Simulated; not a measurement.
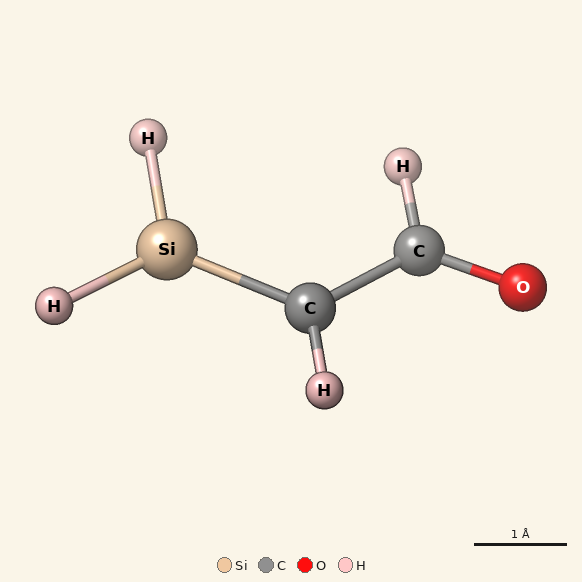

Depth is shown by fading: the farther an atom, the more it takes the colour of the background. The computed structure is the end point of a PBE0-D4/def2-TZVP optimisation. No frequency run is at hand to confirm it as a minimum. Masses are those of the most abundant isotopes; constants are for the rigid equilibrium geometry.

### What kind of rotor is it, and what are its rotational constants in GHz?

An asymmetric top (Cs): A = 39.9, B = 2.73, C = 2.56 GHz. Ray's parameter κ is −0.99, close to the prolate limit.

Timing: the PBE0-D4/def2-TZVP run behind this (8 atoms in its input) took 26 s of wall time on 2 threads of Arm Neoverse V2. The host was shared, so the time is rough. The program was a development build.
